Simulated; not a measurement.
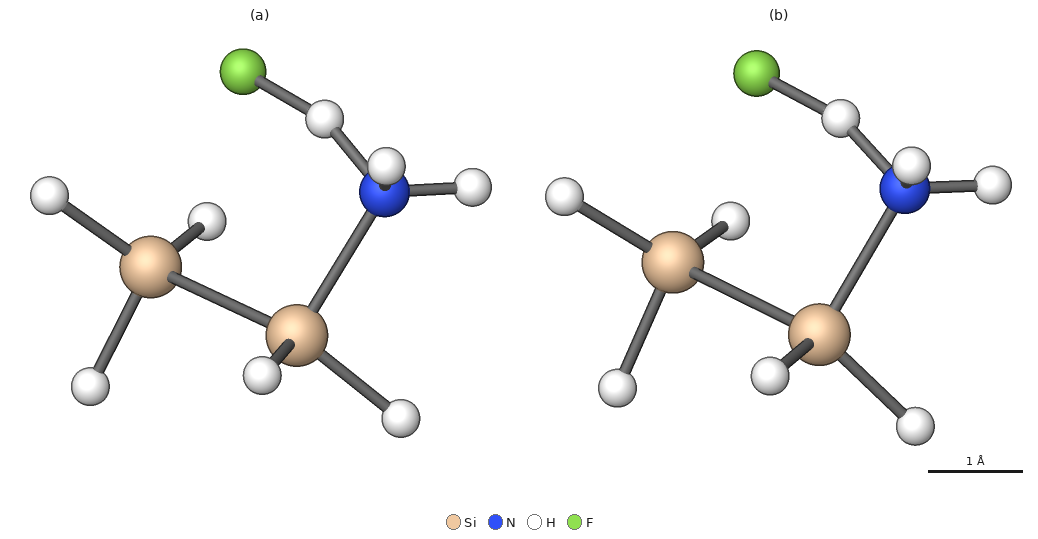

The structure of Si₂NH₈F before (left) and after (right) a constrained relaxation, at one scale.

Style: ball-and-stick. Shown from a free direction.

The reaction that was planned forms Si1–F7, N2–H6 and breaks Si1–N2, H6–F7 (atoms numbered from 1 in input order).

These are results of an electronic-structure code, RKS PBE0-D4/def2-SVP, not measurements. (held fixed: the distance between atoms 1 (Si) and 7 (F), the distance between atoms 2 (N) and 6 (H), the distance between atoms 1 (Si) and 2 (N), the distance between atoms 6 (H) and 7 (F), counting from 1; force threshold 0.04 eV/Å; at most 150 steps)

> What changed between the two?

Over 5 geometry steps the energy falls by 0.127 eV. Largest force component left free by the constraints: 0.59 eV/Å at the start, 0.017 eV/Å at the end. The largest move after the best rigid fit is that of an H atom, 0.12 Å. By element the largest moves are H 0.12 Å, F 0.06 Å, Si 0.06 Å, N 0.04 Å. Among the contacts that change: F–Si 2.395 → 2.297 Å, H–Si 1.493 → 1.525 Å, H–Si 1.457 → 1.488 Å, Si–Si 2.326 → 2.357 Å. Bond angles that change, for instance: N–Si–H 99.9° → 106.0°, H–Si–Si 122.5° → 117.0°, N–Si–H 99.5° → 104.5°. The run took 9 s on 4 threads of Arm Neoverse V2, on a shared host.
